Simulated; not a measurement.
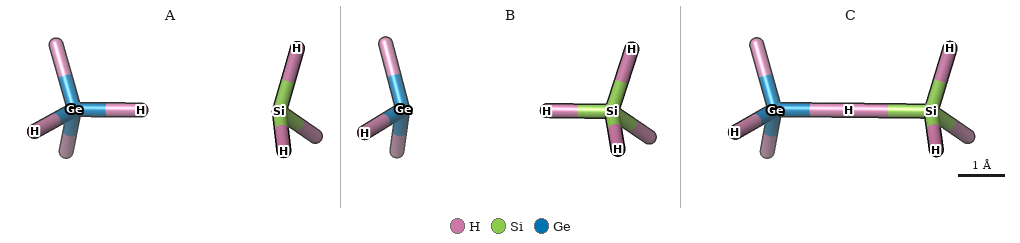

Three geometries of GeSiH$_{7}$ (multiplicity 2): a saddle point and the two relaxed ends that it joins, in shuffled order. Style: stick. Shown at a tilt. Sticks join atoms that are closer than about 1.2 times the sum of their covalent radii (a little more with hydrogen).

Stationary points at PBE0-D4/def2-TZVP, single-point energies with CCSD(T)/CBS, wB97M-V, PBE0-D4, B3LYP-D4, RPA@PBE, r2SCAN-D4 (def2-TZVPP where no basis is named). The energies are electronic, without zero-point or thermal terms, and both ends are the relaxed geometries reached downhill from the saddle, with any fragments still in contact. CCSD(T)/CBS stands for a frozen-core estimate: MP2 correlation extrapolated from def2-TZVPP and def2-QZVPP, CCSD(T) minus MP2 from the smaller set.

Q: Which frame is the transition state, what reaction does it lead through, and what barrier is to be expected?

A: Frame C is the saddle point. Counted by bonded pieces, B holds GeH₃ + SiH₄ and A holds GeH₄ + SiH₃. From B over the saddle to A, a bond forms: Ge–H (3.35 → 1.70 → 1.54 Å). A bond breaks: H–Si (1.49 → 1.91 → 3.20 Å). The saddle has one imaginary mode, 511i cm⁻¹. The end B keeps a soft imaginary mode of 58i cm⁻¹, so it isn't quite a minimum. The end A keeps a soft imaginary mode of 57i cm⁻¹, so it isn't quite a minimum. With CCSD(T)/CBS the barrier is 12.1 kcal/mol from B and 6.3 kcal/mol from A, and A lies 5.8 kcal/mol above B.

```
      level  barrier from B (kcal/mol)  barrier from A (kcal/mol)  A less B (kcal/mol)
CCSD(T)/CBS                       12.1                        6.3                  5.8
    wB97M-V                       12.7                        4.6                  8.1
    PBE0-D4                        7.7                        2.4                  5.3
   B3LYP-D4                        9.0                        2.6                  6.4
    RPA@PBE                       13.1                        7.6                  5.6
  r2SCAN-D4                        7.6                        2.5                  5.0
```

Against CCSD(T)/CBS, wB97M-V comes closest on the barrier from B (+0.6 kcal/mol) and r2SCAN-D4 misses most (−4.5 kcal/mol).

Limits of the set-up: the start holds two separate molecules, 3.3 Å apart at their closest, whose relative position is a soft coordinate.

Cost: 18 of the runs behind this (inputs of 9 atoms) took 2.3 to 63 s of wall time each (median 3.4 s), on 4 threads of Arm Neoverse V2. For example: B3LYP-D4/def2-TZVPP (3 runs), 2.3 to 2.6 s each; PBE0-D4/def2-TZVPP (3 runs), 2.5 to 2.6 s each; r2SCAN-D4/def2-TZVPP (3 runs), 3.7 to 4.2 s each; wB97M-V/def2-TZVPP (3 runs), 7.5 to 9 s each; PBE0-D4/def2-TZVP vibrational analysis (3 runs), 59 to 63 s each. Launch command: `dft run in.yaml --threads 4 --pin off --events-out ev --progress --plain --max-ram 9574MiB`. The times give a sense of scale, and aren't a controlled comparison. The hosts were shared with other jobs. The program was a development build.
